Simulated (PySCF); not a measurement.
```xyz
11
charge 0, multiplicity 1
C     1.9167    0.1771   -0.2404
C     0.7395    0.0072    0.3671
C    -0.5653   -0.0882   -0.3270
C    -1.8353    0.3804    0.3379
C    -1.6950   -0.9039    0.2499
H     1.9863    0.2589   -1.3301
H     2.8497    0.2404    0.3245
H     0.6998   -0.0714    1.4614
H    -0.4842   -0.0041   -1.4235
H    -2.4023    1.2522    0.6544
H    -2.0565   -1.9117    0.4379
```

Work out the structure from the coordinates.

It has 11 atoms: 5 carbon and 6 hydrogen (C5H6). Its SMILES string is `C=CC1C=C1`. Independent rings (smallest set): 1 of 3 members. Among its groups: alkene. This geometry has Cs symmetry. Coordination, clear cases only: 2 C trigonal planar.

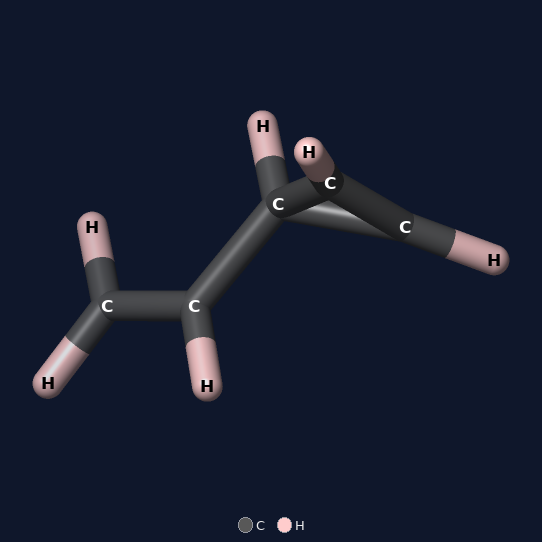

Simulated data, not a measurement (program: PySCF).

Timing: the B97-2/pcJ-1 indirect spin-spin coupling run behind this (11 atoms in its input) took 13 s of wall time on one thread (processor not recorded).
